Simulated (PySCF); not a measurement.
## Electronic structure of C₃H₈O₂Si₂ in real space

Input

```
{"job": {"kind": "uv", "xc": "B3LYP", "basis": "def2-SVPD", "nstates": 8, "ntriplets": 3}, "charge": 0, "multiplicity": 1}
C      0.433436     2.462239     1.713148
C      0.020226     1.448868     1.217204
Si    -0.624693    -0.107496     0.428727
C     -1.838258     0.276584    -0.966367
O     -1.420652    -1.033299     1.500859
O      0.673406    -0.944439    -0.096651
Si     2.028997    -1.194301    -0.940109
H      0.794851     3.348402     2.151059
H     -2.706475     0.802550    -0.583962
H     -1.377842     0.901817    -1.725081
H     -2.186971    -0.632257    -1.447398
H     -0.954485    -1.500602     2.189118
H      3.066072    -0.325382    -0.385523
H      2.313380    -2.612630    -0.730315
H      1.774594    -0.882064    -2.346621
```

Run with:

```sh
OMP_NUM_THREADS=1 python probes_run.py task.json out
```

Geometry: GFN2-xTB.

Computed with PySCF, B3LYP/def2-SVPD, SCF density, gas phase.

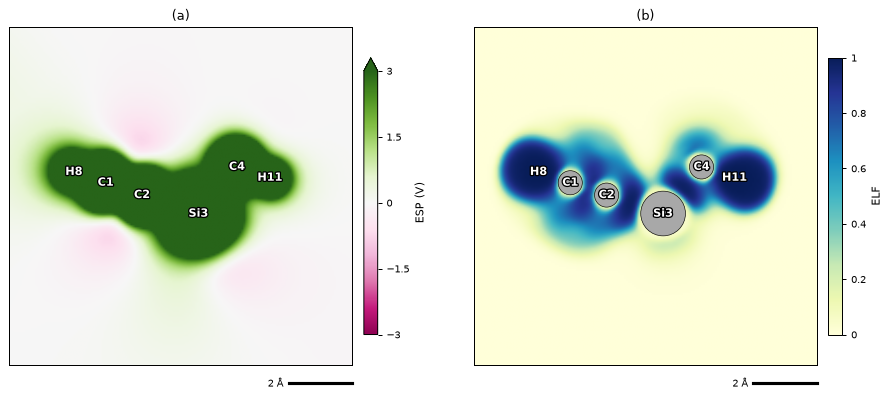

Figure 1. (a) electrostatic potential; (b) ELF on the plane of atoms Si3, C4 and H11. Grey discs cover the atomic cores in the ELF map.

Question: Describe what can be read from this map.

Answer:
- Atoms in the plane: C, Si and H.
- C–C (1.20 Å): the ELF peaks at about 0.85 between the atoms (a short, multiple covalent bond).
- C–Si (1.86 Å): the ELF peaks at about 1 between the atoms (a covalent bond).
- C–H (1.05 Å): the ELF climbs to about 1 towards the hydrogen, as it does in any bond to H: a covalent bond by its length.
- In this plane, outside the dense part of the molecule, the potential is most negative (−0.7 V) near C2.

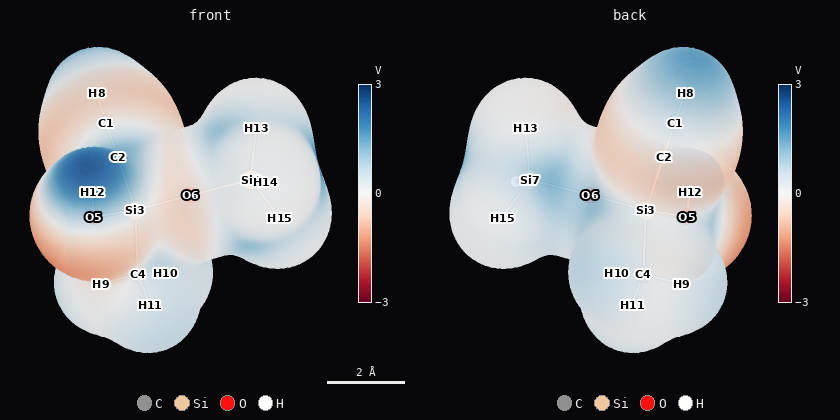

Figure 2. The electrostatic potential painted on the density surface at 0.002 e/bohr³, seen from the front and from behind; the colour scale runs from red (negative) to blue (positive).

Question: Which sites attract a positive test charge, and which a negative one?

Answer: A positive charge is drawn to the negative regions and a negative charge to the positive ones. The most negative region (about −1.3 V) lies over O5, the most positive (about +2.4 V) over H12. O5 is a likely acceptor of a hydrogen bond.

Run time: the TDDFT B3LYP/def2-SVPD run behind this (15 atoms in its input) took 87 s of wall time on one thread of Arm Neoverse N1, with a peak memory of 0.87 GiB. The host was shared, so the time is rough.
